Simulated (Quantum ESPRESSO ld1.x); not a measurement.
At: atomic calculation

At, configuration typed as [Hg] 6p5. Computed at this level: radial all-electron Kohn-Sham run of Quantum ESPRESSO ld1.x with rel=2, dft='B3LPY' as typed.

**The input**
```
 &input
    zed=85.0,
    iswitch=1,
    rel=2,
    dft='B3LPY',
    config='[Hg] 6p5',
    lsmall=.true.,
    prefix='ld1',
    max_out_wfc=37,
    file_charge='ld1.rho',
 /
```

Command:
```bash
OMP_NUM_THREADS=1 ld1.x < ld1.in > ld1.out
```

**The program's output**
```
     Program LD1 v.7.5 starts

     --------------------------- All-electron run ----------------------------

     dirac relativistic calculation

     atomic number is 85.00
     dft =B3LPY   lsd =0 sic =0 latt =0  beta=0.20 tr2=1.0E-14
     Exchange-correlation= B3LPY
                           (   7  12   9   7   0   0   0)
     EXX-fraction              =        0.20
     mesh =2131 r(mesh) =  99.22091 a.u. xmin = -8.00 dx = 0.00800
     1 Ry =  13.60569312 eV, c = 137.03599908

     n l j   nl                  e(Ry)          e(Ha)          e(eV)
     Spin orbit split results
     1 0 0.5 1S 1( 2.00)     -7038.7246     -3519.3623    -95766.7268
     2 0 0.5 2S 1( 2.00)     -1274.7828      -637.3914    -17344.3038
     2 1 0.5 2P 1( 2.00)     -1225.7133      -612.8567    -16676.6792
     2 1 1.5 2P 1( 4.00)     -1034.5083      -517.2542    -14075.2027
     3 0 0.5 3S 1( 2.00)      -310.9327      -155.4664     -4230.4550
     3 1 0.5 3P 1( 2.00)      -288.7587      -144.3794     -3928.7625
     3 1 1.5 3P 1( 4.00)      -245.6547      -122.8273     -3342.3023
     4 0 0.5 4S 1( 2.00)       -73.1768       -36.5884      -995.6208
     4 1 0.5 4P 1( 2.00)       -63.4578       -31.7289      -863.3879
     4 1 1.5 4P 1( 4.00)       -52.6909       -26.3455      -716.8965
     3 2 1.5 3D 1( 4.00)      -209.6511      -104.8255     -2852.4481
     3 2 2.5 3D 1( 6.00)      -200.5902      -100.2951     -2729.1689
     5 0 0.5 5S 1( 2.00)       -13.6265        -6.8133      -185.3986
     5 1 0.5 5P 1( 2.00)       -10.1555        -5.0777      -138.1721
     5 1 1.5 5P 1( 4.00)        -7.9584        -3.9792      -108.2802
     4 2 1.5 4D 1( 4.00)       -36.9672       -18.4836      -502.9646
     4 2 2.5 4D 1( 6.00)       -34.9606       -17.4803      -475.6626
     6 0 0.5 6S 1( 2.00)        -1.3984        -0.6992       -19.0256
     5 2 1.5 5D 1( 4.00)        -3.0372        -1.5186       -41.3229
     5 2 2.5 5D 1( 6.00)        -2.7495        -1.3748       -37.4093
     4 3 2.5 4F 1( 6.00)       -14.4685        -7.2342      -196.8535
     4 3 3.5 4F 1( 8.00)       -13.9911        -6.9955      -190.3585
     6 1 0.5 6P 1( 2.00)        -0.6358        -0.3179        -8.6508
     6 1 1.5 6P 1( 3.00)        -0.4195        -0.2097        -5.7070
     Averaged results
     1 0     1S 1( 2.00)     -7038.7246     -3519.3623    -95766.7268
     2 0     2S 1( 2.00)     -1274.7828      -637.3914    -17344.3038
     2 1     2P 1( 6.00)     -1098.2433      -549.1217    -14942.3615
     3 0     3S 1( 2.00)      -310.9327      -155.4664     -4230.4550
     3 1     3P 1( 6.00)      -260.0227      -130.0113     -3537.7891
     4 0     4S 1( 2.00)       -73.1768       -36.5884      -995.6208
     4 1     4P 1( 6.00)       -56.2799       -28.1399      -765.7270
     3 2     3D 1(10.00)      -204.2146      -102.1073     -2778.4806
     5 0     5S 1( 2.00)       -13.6265        -6.8133      -185.3986
     5 1     5P 1( 6.00)        -8.6908        -4.3454      -118.2442
     4 2     4D 1(10.00)       -35.7632       -17.8816      -486.5834
     6 0     6S 1( 2.00)        -1.3984        -0.6992       -19.0256
     5 2     5D 1(10.00)        -2.8646        -1.4323       -38.9748
     4 3     4F 1(14.00)       -14.1957        -7.0978      -193.1421
     6 1     6P 1( 5.00)        -0.4916        -0.2458        -6.6883

     final scf error:  2.0E-15 reached in  30 iterations

     Etot =  -45859.226592 Ry,  -22929.613296 Ha, -623946.563865 eV

     Ekin =   54169.802427 Ry,   27084.901213 Ha,  737017.708355 eV
     Encl = -116713.863800 Ry,  -58356.931900 Ha,-1587973.014055 eV
     Eh   =   17520.170331 Ry,    8760.085165 Ha,  238374.060985 eV
     Exc  =    -835.335550 Ry,    -417.667775 Ha,  -11365.319149 eV

     normalization and overlap integrals

     s(1S/1S) =  1.000000  <r> =   0.0153  <r2> =    0.0003  r(max) =   0.0093
     s(1S/2S) = -0.000000
     s(1S/3S) = -0.000000
     s(1S/4S) =  0.000000
     s(1S/5S) =  0.000000
     s(1S/6S) =  0.000000
     s(2S/2S) =  1.000000  <r> =   0.0636  <r2> =    0.0048  r(max) =   0.0542
     s(2S/3S) =  0.000000
     s(2S/4S) =  0.000000
     s(2S/5S) =  0.000000
     s(2S/6S) =  0.000000
     s(2P/2P) =  1.000000  <r> =   0.0520  <r2> =    0.0034  r(max) =   0.0400
     s(2P/3P) =  0.000000
     s(2P/4P) =  0.000000
     s(2P/5P) =  0.000000
     s(2P/6P) =  0.000000
     s(2P/2P) =  1.000000  <r> =   0.0613  <r2> =    0.0046  r(max) =   0.0477
     s(2P/3P) =  0.000000
     s(2P/4P) =  0.000000
     s(2P/5P) =  0.000000
     s(2P/6P) =  0.000000
     s(3S/3S) =  1.000000  <r> =   0.1652  <r2> =    0.0314  r(max) =   0.1534
     s(3S/4S) =  0.000000
     s(3S/5S) =  0.000000
     s(3S/6S) =  0.000000
     s(3P/3P) =  1.000000  <r> =   0.1559  <r2> =    0.0284  r(max) =   0.1428
     s(3P/4P) =  0.000000
     s(3P/5P) =  0.000000
     s(3P/6P) =  0.000000
     s(3P/3P) =  1.000000  <r> =   0.1728  <r2> =    0.0347  r(max) =   0.1584
     s(3P/4P) =  0.000000
     s(3P/5P) =  0.000000
     s(3P/6P) =  0.000000
     s(4S/4S) =  1.000000  <r> =   0.3630  <r2> =    0.1489  r(max) =   0.3442
     s(4S/5S) =  0.000000
     s(4S/6S) =  0.000000
     s(4P/4P) =  1.000000  <r> =   0.3632  <r2> =    0.1503  r(max) =   0.3414
     s(4P/5P) =  0.000000
     s(4P/6P) =  0.000000
     s(4P/4P) =  1.000000  <r> =   0.3983  <r2> =    0.1803  r(max) =   0.3728
     s(4P/5P) =  0.000000
     s(4P/6P) =  0.000000
     s(3D/3D) =  1.000000  <r> =   0.1498  <r2> =    0.0263  r(max) =   0.1236
     s(3D/4D) =  0.000000
     s(3D/5D) =  0.000000
     s(3D/3D) =  1.000000  <r> =   0.1548  <r2> =    0.0280  r(max) =   0.1276
     s(3D/4D) = -0.000000
     s(3D/5D) = -0.000000
     s(5S/5S) =  1.000000  <r> =   0.7890  <r2> =    0.6970  r(max) =   0.7359
     s(5S/6S) =  0.000000
     s(5P/5P) =  1.000000  <r> =   0.8346  <r2> =    0.7839  r(max) =   0.7659
     s(5P/6P) =  0.000000
     s(5P/5P) =  1.000000  <r> =   0.9206  <r2> =    0.9541  r(max) =   0.8431
     s(5P/6P) =  0.000000
     s(4D/4D) =  1.000000  <r> =   0.4000  <r2> =    0.1847  r(max) =   0.3640
     s(4D/5D) =  0.000000
     s(4D/4D) =  1.000000  <r> =   0.4111  <r2> =    0.1948  r(max) =   0.3728
     s(4D/5D) = -0.000000
     s(6S/6S) =  1.000000  <r> =   1.9580  <r2> =    4.3264  r(max) =   1.7183
     s(5D/5D) =  1.000000  <r> =   1.1036  <r2> =    1.3988  r(max) =   0.9506
     s(5D/5D) =  1.000000  <r> =   1.1411  <r2> =    1.4971  r(max) =   0.9815
     s(4F/4F) =  1.000000  <r> =   0.4150  <r2> =    0.2045  r(max) =   0.3254
     s(4F/4F) =  1.000000  <r> =   0.4209  <r2> =    0.2102  r(max) =   0.3307
     s(6P/6P) =  1.000000  <r> =   2.3852  <r2> =    6.5363  r(max) =   1.9845
     s(6P/6P) =  1.000000  <r> =   2.7855  <r2> =    8.9757  r(max) =   2.2554

     ------------------------ End of All-electron run ------------------------
```

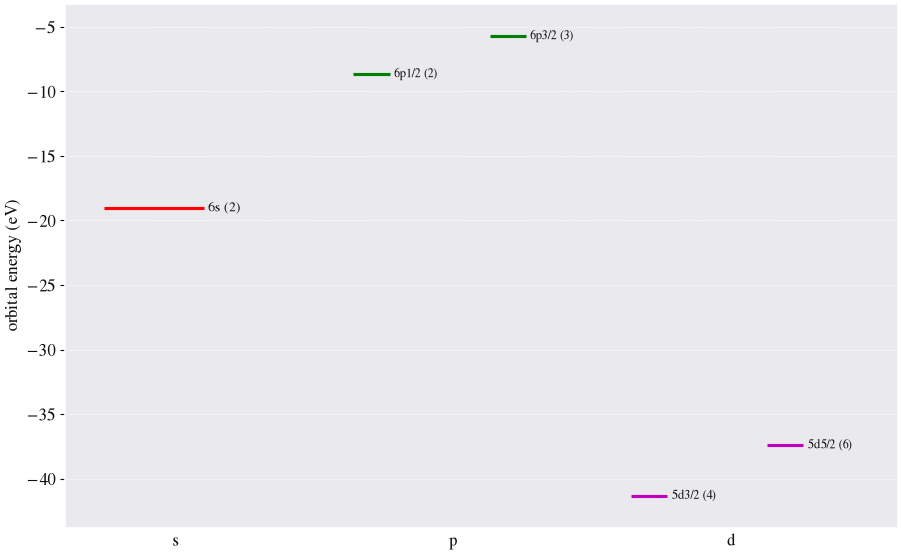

Fig. 1: The outer levels are drawn by angular momentum (occupations in brackets, the lower j at the left of each column). They are the filled levels of this odd run. The highest occupied level is 6p3/2 at −5.71 eV. From the top down the occupied levels run 6p3/2 (−5.71 eV), 6p1/2 (−8.65 eV), 6s (−19.0 eV), 5d5/2 (−37.4 eV), 5d3/2 (−41.3 eV). Spin-orbit splittings: 6p 2.94 eV, 5d 3.91 eV.

**Outcome**

```
                   quantity                      value
                    outcome                  converged
               total energy        −22929.6133 hartree
             kinetic energy         27084.9012 hartree
    electron–nucleus energy        −58356.9319 hartree
             Hartree energy          8760.0852 hartree
exchange–correlation energy        −417.667775 hartree
             SCF iterations                         30
                   hardware  1 CPU thread, shared host
                  wall time                      1.2 s
```

**What is odd here**

This input holds a deliberate oddity: unknown functional. The program ran to the end, but it read the misspelt name as B3LYP, and ld1.x computes no exact exchange, so the result is not that of the hybrid.

Hardware: one thread of Intel Xeon at 2.6 GHz. The machine was shared with other jobs. Quantum ESPRESSO was version 7.5.
